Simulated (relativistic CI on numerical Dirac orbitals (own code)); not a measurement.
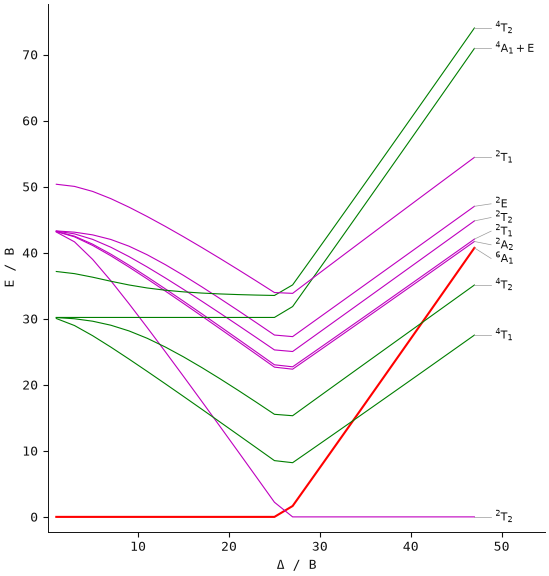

Energies of the terms of d⁵ in an octahedral field as Δ is swept, with B = 500 cm⁻¹, C = 2,020 cm⁻¹. Parametric ligand-field model of a d shell (Racah B and C, crystal field, no spin-orbit coupling), computed by exact diagonalisation. Parity subscripts are left off.

Where does the ground state change, and which bands are spin-allowed?

Answer. The ground state changes: ⁶A₁ from Δ/B = 1.00, then ²T₂ from Δ/B = 27.0. This is a change of spin, from S = 2.5 to S = 0.5, between Δ/B = 25.0 and Δ/B = 27.0. At Δ/B = 45.0 the lowest spin-allowed transitions from ²T₂ go to ²A₂ at 19,900 cm⁻¹ (503 nm), ²T₁ at 20,100 cm⁻¹ (499 nm) and ²T₂ at 21,400 cm⁻¹ (467 nm).
